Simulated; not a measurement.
System: LaFeAsO (slab), 8 atoms in the cell.

```
La Fe As O
1.0
     3.98726    0.00000    0.00000
    -0.05975   -4.02600    0.00000
     0.00000    0.00000   18.95592
La Fe As O
2 2 2 2
Cartesian
  0.9367 -3.0190 1.7352
  3.1131 -0.9655 7.8788
  3.0099 -2.9483 4.9089
  1.0840 -0.9536 4.7796
  1.0301 -2.9192 6.1096
  3.0788 -0.9635 3.5926
  2.9005 -3.0118 0.5492
  0.9439 -0.9848 0.5818
```

Computed with an electronic-structure code: DFT with a composed functional (r2SCAN exchange, PBE correlation), PAW plane waves, no spin polarisation, 5×5×1 k mesh, 500 eV cutoff.

What Bader charges does it give?

The Bader charges are La from +1.10 to +1.97 e, Fe +0.30 e, O −0.83 e and As from −1.28 to −0.73 e. Summed over the cell, La gives up most (3.1 e) and As takes most (2.0 e). The charges of the La atoms differ by up to 0.87 e, so they sit on unlike sites.

The atoms aren't at rest in this cell (largest force 3.1 eV/Å), so the relaxed material can differ.

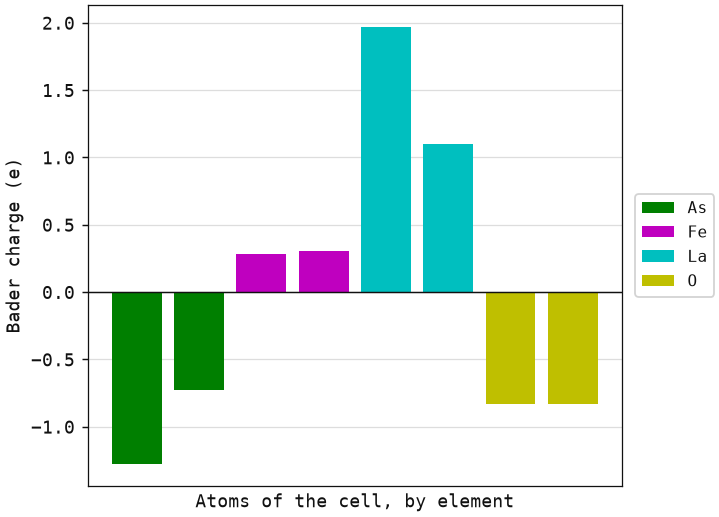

Bader charges of the atoms (positive: electrons lost).

Cost: the run behind this (8 atoms in its input) took 3.3 min (wall time) on one thread (processor not recorded). The program was a development build.
